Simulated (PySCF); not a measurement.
**C2H14N2O2Si3 (SMILES CC[Si](N)(N)O[SiH2]O[SiH3]): density, localisation and related maps**

The calculation's input:

```
{"job": {"kind": "nmr", "xc": "PBE0", "basis": "pcSseg-1"}, "charge": 0, "multiplicity": 1}
C     -2.798299    -1.341048     0.514865
C     -2.511006     0.143606     0.310083
Si    -0.692596     0.527116    -0.103134
N     -0.354901    -0.061771    -1.688083
N     -0.197633     2.181483    -0.161143
O      0.153255    -0.150461     1.126575
Si     1.568954    -0.609398     1.734003
O      2.782159    -0.376919     0.686193
Si     3.373523     0.130467    -0.728282
H     -3.835899    -1.499510     0.805936
H     -2.155469    -1.743190     1.294044
H     -2.613371    -1.897943    -0.400642
H     -2.796110     0.678206     1.217403
H     -3.151119     0.524368    -0.485692
H      0.547726     0.155023    -2.079806
H     -0.604057    -1.011587    -1.909148
H     -0.655313     2.787433    -0.820631
H     -0.069834     2.658033     0.716101
H      1.858066     0.229486     2.889261
H      1.488459    -2.048016     1.954126
H      2.771891     1.408290    -1.105324
H      3.077013    -0.897733    -1.732376
H      4.809809     0.241050    -0.478377
```

Run with:

```sh
OMP_NUM_THREADS=1 python probes_run.py task.json out
```

Geometry: GFN2-xTB.

Level of theory: PBE0/pcSseg-1, SCF density, gas phase, non-relativistic in PySCF.

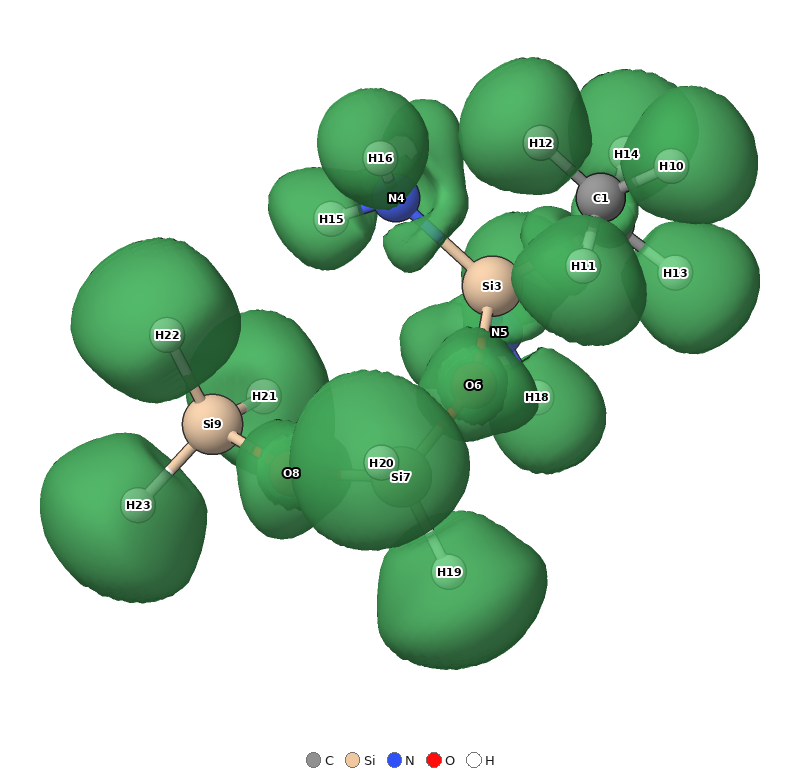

Figure 1. Isosurface of the ELF at 0.8 (green), seen at an oblique angle. Only the valence region is drawn (cores and ρ < 0.01 e/Å³ removed).

Identify the bonds, lone pairs and shells in this picture.

Answer. The ELF exceeds this value in one region between bonded C–C atoms (shared pairs), one region between bonded C–Si atoms (shared pairs), ten regions around hydrogen nuclei, two regions wrapped around O (its lone pairs, merged into a ring or cap) and two joined regions spread over several atoms (H, N), in which their bonds and any lone pairs are merged. Profiles from the grid: C–C (1.53 Å): the ELF peaks at about 0.95 between the atoms; a covalent bond. Si–O (1.61 Å): the ELF peaks at about 0.85 between the atoms; a polar covalent bond.

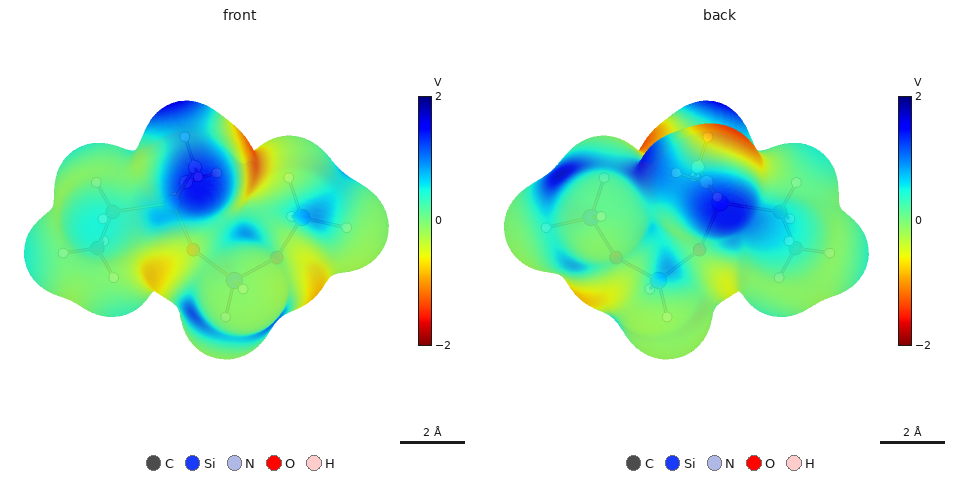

Figure 2. The molecular electrostatic potential painted on the density surface at 0.002 e/bohr³, seen from the front and from behind; red is negative and blue positive.

Which sites attract a positive test charge, and which a negative one?

Answer. A positive charge is drawn to the negative regions and a negative charge to the positive ones. The most negative region (about −1.3 V, or −30 kcal/mol for a unit charge) lies over N4 and N5, the most positive (about +1.5 V, or +35 kcal/mol for a unit charge) over Si9, H16, H17 and H18.

How polar is the molecule by this calculation?

Answer. Its dipole moment is 1.11 D.

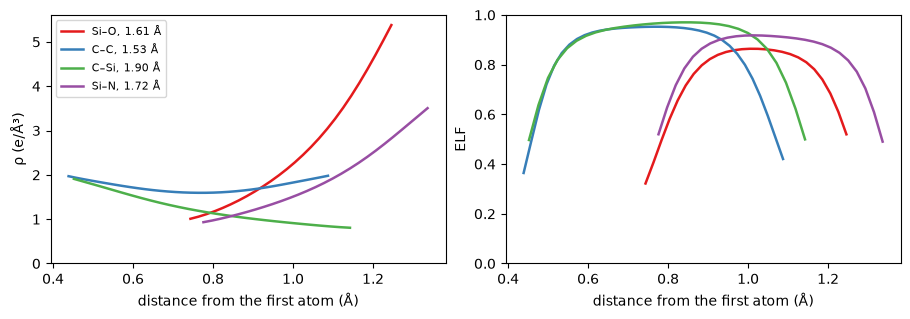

Figure 3. Total electron density and electron localisation function along straight lines between neighbouring atoms. The curves leave out the atomic cores.

What kind of bonding do the profiles show?

Answer. Si–O (1.61 Å): ρ at the midpoint is about 1.2 e/Å³; the ELF peaks at about 0.85 between the atoms, as expected for a short, strongly polar bond.
C–C (1.53 Å): ρ at the midpoint is about 1.6 e/Å³; the ELF peaks at about 0.95 between the atoms, as expected for a covalent bond.
C–Si (1.90 Å): ρ at the midpoint is about 0.96 e/Å³; the ELF peaks at about 1 between the atoms, as expected for localised, covalent bonding.
Si–N (1.72 Å): ρ is about 1.1 e/Å³ halfway; the ELF peaks at about 0.90 between the atoms: a shared but strongly polarised pair.

Timing: the PBE0/pcSseg-1 NMR shielding run behind this (23 atoms in its input) took 2.3 min on one thread of Arm Neoverse N1, with a peak memory of 1.1 GiB. The host was shared with other jobs.
